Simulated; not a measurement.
# Y/MoTe₂/Lu, plane by plane

A film of MoTe₂ between Y and Lu, with empty space beyond the electrodes. The atoms were relaxed with PBE with D3(BJ) dispersion.

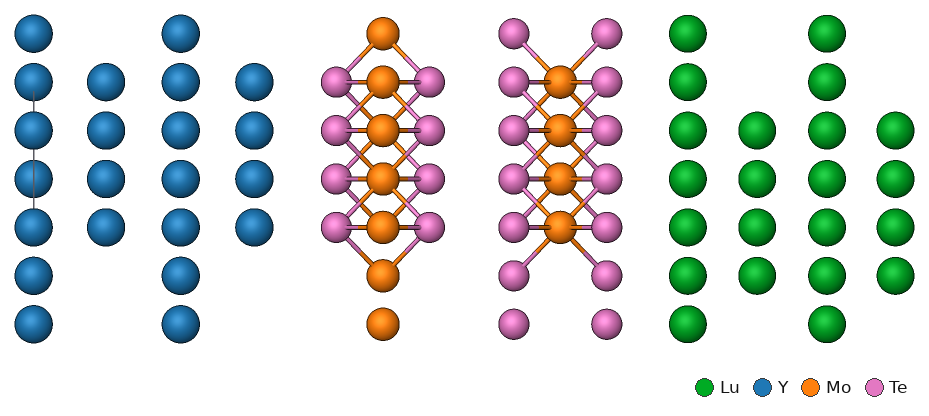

Left to right the picture shows four planes of Y, six planes that each hold Mo or Te, and four planes of Lu. From its first to its last plane the MoTe₂ film measures 10.22 Å. Next to it the electrodes' nearest planes stand 3.10 Å away on the left and 3.06 Å on the right. To share one net in the plane, the materials are stretched (+) or compressed (−) along the interface: MoTe₂ by +4.0 % and Lu by +4.0 %.

| plane | atoms | distance to the next (Å) |
| --- | --- | --- |
| 1 | 1 Y | 2.74 |
| 2 | 1 Y | 2.82 |
| 3 | 1 Y | 2.78 |
| 4 | 1 Y | 3.10 |
| 5 | 1 Te | 1.76 |
| 6 | 1 Mo | 1.75 |
| 7 | 1 Te | 3.19 |
| 8 | 1 Te | 1.75 |
| 9 | 1 Mo | 1.76 |
| 10 | 1 Te | 3.06 |
| 11 | 1 Lu | 2.62 |
| 12 | 1 Lu | 2.64 |
| 13 | 1 Lu | 2.59 |
| 14 | 1 Lu |  |

Measured cost: 2.4 min on 4 threads of Arm Neoverse V1, shared host (relaxation of atoms, PBE+D3(BJ), Y2Lu2Te2Mo, 14 atoms, k-mesh 8×8×1, cutoff 420 eV).
